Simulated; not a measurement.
# Counting the atoms in a cell of LiAlF₄

LiAlF₄, orthorhombic, space group Pmmm (No. 47), a = 3.510 Å, b = 3.675 Å and c = 6.032 Å. This is the relaxed structure, by PBEsol.

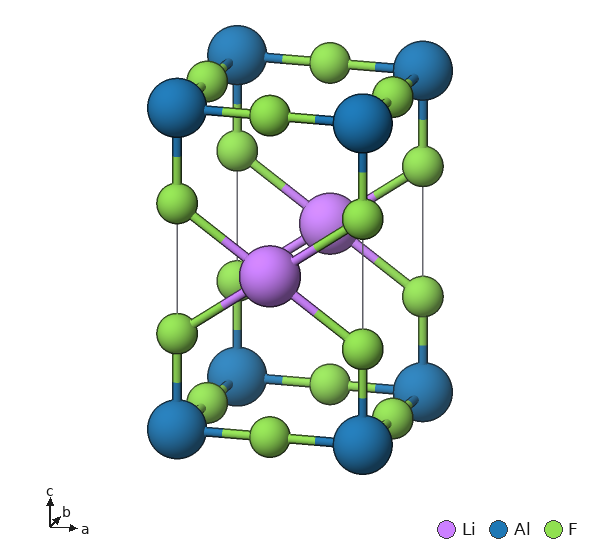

An atom on a face belongs half to this cell, one on an edge a quarter and one at a corner an eighth, since the neighbouring cells share it. That gives:

```
element        place  drawn  share of each  atoms
     Li    on a face      2            1/2      1
     Al  at a corner      8            1/8      1
      F   on an edge     16            1/4      4
```

So the cell holds 1 Li, 1 Al and 4 F, which is one formula unit of LiAlF₄.

Its volume is 77.81 Å³ and the atoms in it weigh 109.92 u, so the density is 109.92 × 1.6605 / 77.81 = 2.35 g/cm³.

The structure was constructed for the calculation and doesn't come from an experiment.

Measured cost: 1.9 s on 8 threads of Arm Neoverse V1, shared host (cell relaxation, PBEsol, LiAlF4, 6 atoms, k-mesh 6×6×4, cutoff 420 eV).
